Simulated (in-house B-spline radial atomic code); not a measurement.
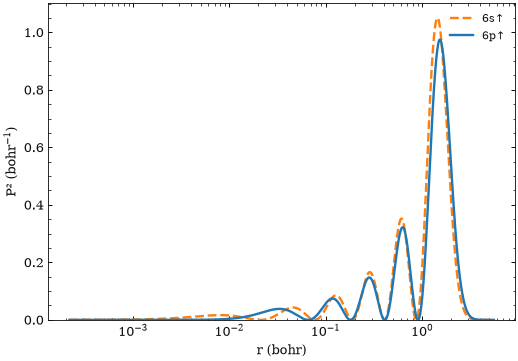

The uranium ion U⁹⁺ in the configuration [Xe] 4f14 5d10 6s2 6p3 (high spin). All numbers are computed, not measured: non-relativistic PBE0, spin-polarised, spherical density, exact exchange averaged over the configuration, point nucleus, basis-set limit (an in-house B-spline radial code).

```
Z = 92
electrons = 83.0
configuration = [Xe] 4f14 5d10 6s2 6p3
hamiltonian = nr
method = pbe0
spin_polarised = True
exact_exchange = averaged over the configuration
```

The run was one of a batch (task.json lists them), launched with:
```bash
python run_scf.py task.json out
```

The plot shows the radial probability densities P² of 6s up and 6p up.

Read the plot.

Answer. 6s up: outer maximum at 1.45 bohr, ⟨r⟩ = 1.50 bohr, 5 nodes, eigenvalue −146.1 eV; 6p up: outer maximum at 1.54 bohr, ⟨r⟩ = 1.60 bohr, 4 nodes, eigenvalue −127.7 eV.

Cost: the calculation behind this took 1 s (wall time) on one thread (processor not recorded).
